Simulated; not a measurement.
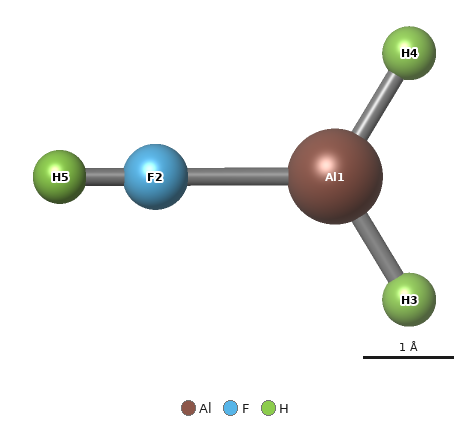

**Figure 1.** The structure as given in the input (ball-and-stick view, seen on its broad side; atoms are numbered from 1 in the order of the input). Sticks mark near contacts. Bond lengths as drawn: Al–F 2.00 Å, Al–H 1.60 Å and F–H 1.07 Å.

Molecular dynamics, with input and output: AlH3F (part 1 of 3)

- system: AlH3F, multiplicity 2
- method: UKS B3LYP/def2-SVP

It belongs to a series of runs on one base structure; here: dynamics from the highest image of the converged band. Figures and captions count atoms from 1; the log counts them from 0 in places.

**Output**
```
Engine: dft, x86_64-unknown-linux-gnu
Functional definition: B3LYP
  parameter a0 = 0.2
  parameter ax = 0.72
  parameter ac = 0.81
  exchange = (1 - a0 - ax)*slater_x + ax*b88_x + a0*exact_x
  correlation = (1 - ac)*vwn_rpa_c + ac*lyp_c
479 factors; integrals over basis functions are off by at most 4.3e-4 eV
mean field evaluation 1: about -9354.6976 eV, gradient 1.9e1 eV
mean field evaluation 2: about -9354.1463 eV, gradient 2.7e1 eV
mean field evaluation 4: about -9356.2584 eV, gradient 8.0e-1 eV
mean field evaluation 8: about -9356.2686 eV, gradient 1.1e-2 eV
mean field evaluation 16: about -9356.2686 eV, gradient 3.7e-5 eV
mean field evaluation 32: about -9355.3265 eV, gradient 5.3e0 eV
mean field -9356.26858158 eV, -343.8365284663 hartree, gradient 6.9e-6 eV, S^2 0.752903; 4 other end points of the search recorded, 0 dependent functions left out
the calculation of the forces begins
reference -9356.26882109 eV, -343.8365372683 hartree; 13, 12 occupied and 34, 35 virtual orbitals, 479 factors
md step     0: t =     0.00 fs  T =   100.0 K  F+E_penalty+E_count = -9356.26858158 eV  E_kin = 0.038778 eV  conserved = -9356.22980358 eV  (85 SCF iters)
these checks for a lower state are left out or cut short: starts, cluster_reference, orbital_swaps, neighbouring_geometries, increment
479 factors; integrals over basis functions are off by at most 4.3e-4 eV
mean field -9356.26894964 eV, -343.8365419924 hartree, gradient 1.2e-5 eV, S^2 0.752825; 0 other end points of the search recorded, 0 dependent functions left out
the calculation of the forces begins
reference -9356.26918892 eV, -343.8365507856 hartree; 13, 12 occupied and 34, 35 virtual orbitals, 479 factors
md step     1: t =     0.50 fs  T =   101.0 K  F+E_penalty+E_count = -9356.26894964 eV  E_kin = 0.039148 eV  conserved = -9356.22980180 eV  (32 SCF iters)
[... from here on the SCF iterations and repeated set-up lines of each step are left out, up to the last step ...]
md step     2: t =     1.00 fs  T =   103.4 K  F+E_penalty+E_count = -9356.26988671 eV  E_kin = 0.040088 eV  conserved = -9356.22979850 eV  (33 SCF iters)
md step     3: t =     1.50 fs  T =   107.4 K  F+E_penalty+E_count = -9356.27145117 eV  E_kin = 0.041658 eV  conserved = -9356.22979358 eV  (32 SCF iters)
md step     4: t =     2.00 fs  T =   113.3 K  F+E_penalty+E_count = -9356.27373318 eV  E_kin = 0.043946 eV  conserved = -9356.22978713 eV  (32 SCF iters)
md step     5: t =     2.50 fs  T =   121.4 K  F+E_penalty+E_count = -9356.27685346 eV  E_kin = 0.047074 eV  conserved = -9356.22977937 eV  (32 SCF iters)
md step     6: t =     3.00 fs  T =   132.0 K  F+E_penalty+E_count = -9356.28096005 eV  E_kin = 0.051189 eV  conserved = -9356.22977066 eV  (32 SCF iters)
md step     7: t =     3.50 fs  T =   145.6 K  F+E_penalty+E_count = -9356.28622328 eV  E_kin = 0.056462 eV  conserved = -9356.22976144 eV  (32 SCF iters)
md step     8: t =     4.00 fs  T =   162.7 K  F+E_penalty+E_count = -9356.29282905 eV  E_kin = 0.063077 eV  conserved = -9356.22975223 eV  (33 SCF iters)
md step     9: t =     4.50 fs  T =   183.7 K  F+E_penalty+E_count = -9356.30097089 eV  E_kin = 0.071227 eV  conserved = -9356.22974359 eV  (32 SCF iters)
md step    10: t =     5.00 fs  T =   209.2 K  F+E_penalty+E_count = -9356.31084115 eV  E_kin = 0.081105 eV  conserved = -9356.22973607 eV  (32 SCF iters)
md step    11: t =     5.50 fs  T =   239.5 K  F+E_penalty+E_count = -9356.32262198 eV  E_kin = 0.092892 eV  conserved = -9356.22973013 eV  (34 SCF iters)
md step    12: t =     6.00 fs  T =   275.3 K  F+E_penalty+E_count = -9356.33647660 eV  E_kin = 0.106750 eV  conserved = -9356.22972622 eV  (33 SCF iters)
md step    13: t =     6.50 fs  T =   316.7 K  F+E_penalty+E_count = -9356.35254149 eV  E_kin = 0.122817 eV  conserved = -9356.22972490 eV  (31 SCF iters)
md step    14: t =     7.00 fs  T =   364.1 K  F+E_penalty+E_count = -9356.37091982 eV  E_kin = 0.141194 eV  conserved = -9356.22972613 eV  (31 SCF iters)
md step    15: t =     7.50 fs  T =   417.6 K  F+E_penalty+E_count = -9356.39167617 eV  E_kin = 0.161946 eV  conserved = -9356.22972987 eV  (32 SCF iters)
md step    16: t =     8.00 fs  T =   477.3 K  F+E_penalty+E_count = -9356.41483191 eV  E_kin = 0.185095 eV  conserved = -9356.22973647 eV  (32 SCF iters)
md step    17: t =     8.50 fs  T =   543.1 K  F+E_penalty+E_count = -9356.44036123 eV  E_kin = 0.210615 eV  conserved = -9356.22974603 eV  (31 SCF iters)
md step    18: t =     9.00 fs  T =   614.9 K  F+E_penalty+E_count = -9356.46818779 eV  E_kin = 0.238429 eV  conserved = -9356.22975877 eV  (30 SCF iters)
md step    19: t =     9.50 fs  T =   692.2 K  F+E_penalty+E_count = -9356.49818226 eV  E_kin = 0.268408 eV  conserved = -9356.22977458 eV  (30 SCF iters)
md step    20: t =    10.00 fs  T =   774.6 K  F+E_penalty+E_count = -9356.53016263 eV  E_kin = 0.300369 eV  conserved = -9356.22979322 eV  (29 SCF iters)
md step    21: t =    10.50 fs  T =   861.5 K  F+E_penalty+E_count = -9356.56389777 eV  E_kin = 0.334083 eV  conserved = -9356.22981430 eV  (28 SCF iters)
md step    22: t =    11.00 fs  T =   952.3 K  F+E_penalty+E_count = -9356.59911608 eV  E_kin = 0.369279 eV  conserved = -9356.22983707 eV  (27 SCF iters)
md step    23: t =    11.50 fs  T =  1046.1 K  F+E_penalty+E_count = -9356.63551750 eV  E_kin = 0.405657 eV  conserved = -9356.22986078 eV  (28 SCF iters)
md step    24: t =    12.00 fs  T =  1142.1 K  F+E_penalty+E_count = -9356.67278615 eV  E_kin = 0.442901 eV  conserved = -9356.22988506 eV  (27 SCF iters)
md step    25: t =    12.50 fs  T =  1239.6 K  F+E_penalty+E_count = -9356.71059923 eV  E_kin = 0.480689 eV  conserved = -9356.22991000 eV  (27 SCF iters)
md step    26: t =    13.00 fs  T =  1337.6 K  F+E_penalty+E_count = -9356.74862834 eV  E_kin = 0.518692 eV  conserved = -9356.22993621 eV  (27 SCF iters)
md step    27: t =    13.50 fs  T =  1435.3 K  F+E_penalty+E_count = -9356.78653211 eV  E_kin = 0.556567 eV  conserved = -9356.22996465 eV  (26 SCF iters)
md step    28: t =    14.00 fs  T =  1531.7 K  F+E_penalty+E_count = -9356.82394234 eV  E_kin = 0.593946 eV  conserved = -9356.22999630 eV  (26 SCF iters)
md step    29: t =    14.50 fs  T =  1625.7 K  F+E_penalty+E_count = -9356.86044959 eV  E_kin = 0.630418 eV  conserved = -9356.23003164 eV  (24 SCF iters)
md step    30: t =    15.00 fs  T =  1716.2 K  F+E_penalty+E_count = -9356.89559606 eV  E_kin = 0.665526 eV  conserved = -9356.23007010 eV  (24 SCF iters)
md step    31: t =    15.50 fs  T =  1802.0 K  F+E_penalty+E_count = -9356.92888355 eV  E_kin = 0.698774 eV  conserved = -9356.23010994 eV  (24 SCF iters)
md step    32: t =    16.00 fs  T =  1881.6 K  F+E_penalty+E_count = -9356.95980029 eV  E_kin = 0.729652 eV  conserved = -9356.23014815 eV  (24 SCF iters)
md step    33: t =    16.50 fs  T =  1953.9 K  F+E_penalty+E_count = -9356.98786451 eV  E_kin = 0.757683 eV  conserved = -9356.23018169 eV  (25 SCF iters)
md step    34: t =    17.00 fs  T =  2017.8 K  F+E_penalty+E_count = -9357.01267192 eV  E_kin = 0.782464 eV  conserved = -9356.23020800 eV  (24 SCF iters)
md step    35: t =    17.50 fs  T =  2072.6 K  F+E_penalty+E_count = -9357.03393214 eV  E_kin = 0.803706 eV  conserved = -9356.23022636 eV  (24 SCF iters)
md step    36: t =    18.00 fs  T =  2117.8 K  F+E_penalty+E_count = -9357.05147894 eV  E_kin = 0.821241 eV  conserved = -9356.23023790 eV  (24 SCF iters)
md step    37: t =    18.50 fs  T =  2153.3 K  F+E_penalty+E_count = -9357.06525291 eV  E_kin = 0.835008 eV  conserved = -9356.23024497 eV  (24 SCF iters)
md step    38: t =    19.00 fs  T =  2179.1 K  F+E_penalty+E_count = -9357.07526881 eV  E_kin = 0.845020 eV  conserved = -9356.23024904 eV  (25 SCF iters)
md step    39: t =    19.50 fs  T =  2195.4 K  F+E_penalty+E_count = -9357.08159112 eV  E_kin = 0.851341 eV  conserved = -9356.23025032 eV  (25 SCF iters)
md step    40: t =    20.00 fs  T =  2202.5 K  F+E_penalty+E_count = -9357.08433203 eV  E_kin = 0.854085 eV  conserved = -9356.23024724 eV  (25 SCF iters)
md step    41: t =    20.50 fs  T =  2200.8 K  F+E_penalty+E_count = -9357.08367361 eV  E_kin = 0.853436 eV  conserved = -9356.23023771 eV  (24 SCF iters)
md step    42: t =    21.00 fs  T =  2191.1 K  F+E_penalty+E_count = -9357.07989725 eV  E_kin = 0.849677 eV  conserved = -9356.23022061 eV  (24 SCF iters)
md step    43: t =    21.50 fs  T =  2174.4 K  F+E_penalty+E_count = -9357.07339749 eV  E_kin = 0.843201 eV  conserved = -9356.23019666 eV  (25 SCF iters)
md step    44: t =    22.00 fs  T =  2152.0 K  F+E_penalty+E_count = -9357.06466508 eV  E_kin = 0.834496 eV  conserved = -9356.23016863 eV  (24 SCF iters)
md step    45: t =    22.50 fs  T =  2125.2 K  F+E_penalty+E_count = -9357.05423886 eV  E_kin = 0.824099 eV  conserved = -9356.23014027 eV  (24 SCF iters)
md step    46: t =    23.00 fs  T =  2095.3 K  F+E_penalty+E_count = -9357.04264219 eV  E_kin = 0.812527 eV  conserved = -9356.23011500 eV  (25 SCF iters)
md step    47: t =    23.50 fs  T =  2063.6 K  F+E_penalty+E_count = -9357.03032606 eV  E_kin = 0.800231 eV  conserved = -9356.23009461 eV  (25 SCF iters)
md step    48: t =    24.00 fs  T =  2030.9 K  F+E_penalty+E_count = -9357.01763913 eV  E_kin = 0.787560 eV  conserved = -9356.23007874 eV  (25 SCF iters)
md step    49: t =    24.50 fs  T =  1998.0 K  F+E_penalty+E_count = -9357.00483275 eV  E_kin = 0.774767 eV  conserved = -9356.23006526 eV  (25 SCF iters)
md step    50: t =    25.00 fs  T =  1965.1 K  F+E_penalty+E_count = -9356.99209508 eV  E_kin = 0.762043 eV  conserved = -9356.23005162 eV  (25 SCF iters)
md step    51: t =    25.50 fs  T =  1932.9 K  F+E_penalty+E_count = -9356.97959523 eV  E_kin = 0.749559 eV  conserved = -9356.23003620 eV  (25 SCF iters)
md step    52: t =    26.00 fs  T =  1901.8 K  F+E_penalty+E_count = -9356.96751453 eV  E_kin = 0.737495 eV  conserved = -9356.23001947 eV  (25 SCF iters)
md step    53: t =    26.50 fs  T =  1872.3 K  F+E_penalty+E_count = -9356.95604810 eV  E_kin = 0.726044 eV  conserved = -9356.23000386 eV  (25 SCF iters)
md step    54: t =    27.00 fs  T =  1844.8 K  F+E_penalty+E_count = -9356.94537783 eV  E_kin = 0.715385 eV  conserved = -9356.22999238 eV  (27 SCF iters)
md step    55: t =    27.50 fs  T =  1819.7 K  F+E_penalty+E_count = -9356.93563646 eV  E_kin = 0.705650 eV  conserved = -9356.22998664 eV  (26 SCF iters)
md step    56: t =    28.00 fs  T =  1797.2 K  F+E_penalty+E_count = -9356.92689060 eV  E_kin = 0.696905 eV  conserved = -9356.22998580 eV  (26 SCF iters)
md step    57: t =    28.50 fs  T =  1777.2 K  F+E_penalty+E_count = -9356.91915999 eV  E_kin = 0.689173 eV  conserved = -9356.22998692 eV  (26 SCF iters)
md step    58: t =    29.00 fs  T =  1760.0 K  F+E_penalty+E_count = -9356.91246629 eV  E_kin = 0.682481 eV  conserved = -9356.22998495 eV  (26 SCF iters)
md step    59: t =    29.50 fs  T =  1745.6 K  F+E_penalty+E_count = -9356.90689319 eV  E_kin = 0.676915 eV  conserved = -9356.22997822 eV  (25 SCF iters)
md step    60: t =    30.00 fs  T =  1734.6 K  F+E_penalty+E_count = -9356.90261470 eV  E_kin = 0.672649 eV  conserved = -9356.22996577 eV  (26 SCF iters)
md step    61: t =    30.50 fs  T =  1727.6 K  F+E_penalty+E_count = -9356.89988806 eV  E_kin = 0.669937 eV  conserved = -9356.22995066 eV  (26 SCF iters)
md step    62: t =    31.00 fs  T =  1725.4 K  F+E_penalty+E_count = -9356.89900102 eV  E_kin = 0.669064 eV  conserved = -9356.22993681 eV  (26 SCF iters)
md step    63: t =    31.50 fs  T =  1728.5 K  F+E_penalty+E_count = -9356.90020127 eV  E_kin = 0.670273 eV  conserved = -9356.22992792 eV  (26 SCF iters)
md step    64: t =    32.00 fs  T =  1737.3 K  F+E_penalty+E_count = -9356.90363113 eV  E_kin = 0.673705 eV  conserved = -9356.22992623 eV  (26 SCF iters)
md step    65: t =    32.50 fs  T =  1751.9 K  F+E_penalty+E_count = -9356.90928837 eV  E_kin = 0.679356 eV  conserved = -9356.22993214 eV  (26 SCF iters)
md step    66: t =    33.00 fs  T =  1771.8 K  F+E_penalty+E_count = -9356.91701992 eV  E_kin = 0.687075 eV  conserved = -9356.22994477 eV  (26 SCF iters)
md step    67: t =    33.50 fs  T =  1796.3 K  F+E_penalty+E_count = -9356.92654194 eV  E_kin = 0.696579 eV  conserved = -9356.22996275 eV  (24 SCF iters)
md step    68: t =    34.00 fs  T =  1824.5 K  F+E_penalty+E_count = -9356.93747170 eV  E_kin = 0.707487 eV  conserved = -9356.22998518 eV  (25 SCF iters)
md step    69: t =    34.50 fs  T =  1855.0 K  F+E_penalty+E_count = -9356.94935549 eV  E_kin = 0.719343 eV  conserved = -9356.23001220 eV  (24 SCF iters)
md step    70: t =    35.00 fs  T =  1886.7 K  F+E_penalty+E_count = -9356.96168175 eV  E_kin = 0.731637 eV  conserved = -9356.23004503 eV  (24 SCF iters)
md step    71: t =    35.50 fs  T =  1918.1 K  F+E_penalty+E_count = -9356.97387818 eV  E_kin = 0.743793 eV  conserved = -9356.23008505 eV  (25 SCF iters)
md step    72: t =    36.00 fs  T =  1947.4 K  F+E_penalty+E_count = -9356.98530637 eV  E_kin = 0.755175 eV  conserved = -9356.23013165 eV  (24 SCF iters)
md step    73: t =    36.50 fs  T =  1973.0 K  F+E_penalty+E_count = -9356.99527931 eV  E_kin = 0.765098 eV  conserved = -9356.23018175 eV  (25 SCF iters)
md step    74: t =    37.00 fs  T =  1993.1 K  F+E_penalty+E_count = -9357.00311272 eV  E_kin = 0.772883 eV  conserved = -9356.23022960 eV  (24 SCF iters)
md step    75: t =    37.50 fs  T =  2006.1 K  F+E_penalty+E_count = -9357.00820056 eV  E_kin = 0.777931 eV  conserved = -9356.23027004 eV  (25 SCF iters)
md step    76: t =    38.00 fs  T =  2010.9 K  F+E_penalty+E_count = -9357.01008017 eV  E_kin = 0.779780 eV  conserved = -9356.23029990 eV  (25 SCF iters)
md step    77: t =    38.50 fs  T =  2006.7 K  F+E_penalty+E_count = -9357.00846430 eV  E_kin = 0.778146 eV  conserved = -9356.23031821 eV  (24 SCF iters)
md step    78: t =    39.00 fs  T =  1993.2 K  F+E_penalty+E_count = -9357.00323476 eV  E_kin = 0.772908 eV  conserved = -9356.23032694 eV  (24 SCF iters)
md step    79: t =    39.50 fs  T =  1970.4 K  F+E_penalty+E_count = -9356.99440054 eV  E_kin = 0.764072 eV  conserved = -9356.23032872 eV  (26 SCF iters)
md step    80: t =    40.00 fs  T =  1938.5 K  F+E_penalty+E_count = -9356.98204187 eV  E_kin = 0.751715 eV  conserved = -9356.23032640 eV  (25 SCF iters)
md step    81: t =    40.50 fs  T =  1897.8 K  F+E_penalty+E_count = -9356.96625963 eV  E_kin = 0.735938 eV  conserved = -9356.23032128 eV  (25 SCF iters)
md step    82: t =    41.00 fs  T =  1848.6 K  F+E_penalty+E_count = -9356.94715134 eV  E_kin = 0.716838 eV  conserved = -9356.23031290 eV  (24 SCF iters)
md step    83: t =    41.50 fs  T =  1791.0 K  F+E_penalty+E_count = -9356.92481889 eV  E_kin = 0.694519 eV  conserved = -9356.23029967 eV  (26 SCF iters)
md step    84: t =    42.00 fs  T =  1725.5 K  F+E_penalty+E_count = -9356.89940027 eV  E_kin = 0.669121 eV  conserved = -9356.23027958 eV  (26 SCF iters)
md step    85: t =    42.50 fs  T =  1652.6 K  F+E_penalty+E_count = -9356.87111085 eV  E_kin = 0.640860 eV  conserved = -9356.23025119 eV  (26 SCF iters)
md step    86: t =    43.00 fs  T =  1573.2 K  F+E_penalty+E_count = -9356.84027741 eV  E_kin = 0.610063 eV  conserved = -9356.23021451 eV  (26 SCF iters)
md step    87: t =    43.50 fs  T =  1488.4 K  F+E_penalty+E_count = -9356.80735008 eV  E_kin = 0.577179 eV  conserved = -9356.23017129 eV  (26 SCF iters)
md step    88: t =    44.00 fs  T =  1399.7 K  F+E_penalty+E_count = -9356.77288621 eV  E_kin = 0.542762 eV  conserved = -9356.23012454 eV  (26 SCF iters)
md step    89: t =    44.50 fs  T =  1308.6 K  F+E_penalty+E_count = -9356.73751134 eV  E_kin = 0.507434 eV  conserved = -9356.23007766 eV  (26 SCF iters)
md step    90: t =    45.00 fs  T =  1216.8 K  F+E_penalty+E_count = -9356.70187040 eV  E_kin = 0.471837 eV  conserved = -9356.23003349 eV  (26 SCF iters)
md step    91: t =    45.50 fs  T =  1125.9 K  F+E_penalty+E_count = -9356.66658366 eV  E_kin = 0.436590 eV  conserved = -9356.22999358 eV  (26 SCF iters)
md step    92: t =    46.00 fs  T =  1037.3 K  F+E_penalty+E_count = -9356.63221783 eV  E_kin = 0.402259 eV  conserved = -9356.22995866 eV  (25 SCF iters)
md step    93: t =    46.50 fs  T =   952.5 K  F+E_penalty+E_count = -9356.59927237 eV  E_kin = 0.369344 eV  conserved = -9356.22992857 eV  (26 SCF iters)
md step    94: t =    47.00 fs  T =   872.3 K  F+E_penalty+E_count = -9356.56817791 eV  E_kin = 0.338275 eV  conserved = -9356.22990291 eV  (26 SCF iters)
md step    95: t =    47.50 fs  T =   797.9 K  F+E_penalty+E_count = -9356.53930046 eV  E_kin = 0.309419 eV  conserved = -9356.22988113 eV  (26 SCF iters)
```

The B3LYP/def2-SVP dynamics run behind this (5 atoms in its input) needed 3.3 min (wall time) on one thread of Intel Xeon Platinum 8488C (Sapphire Rapids), with a peak memory of 0.13 GiB. Command: `dft run input.yaml --threads 1 --pin off --max-ram 2048MiB --backend cpu --events-out ev --progress --plain --runs-dir out`. The host was shared, and the program was a development build.
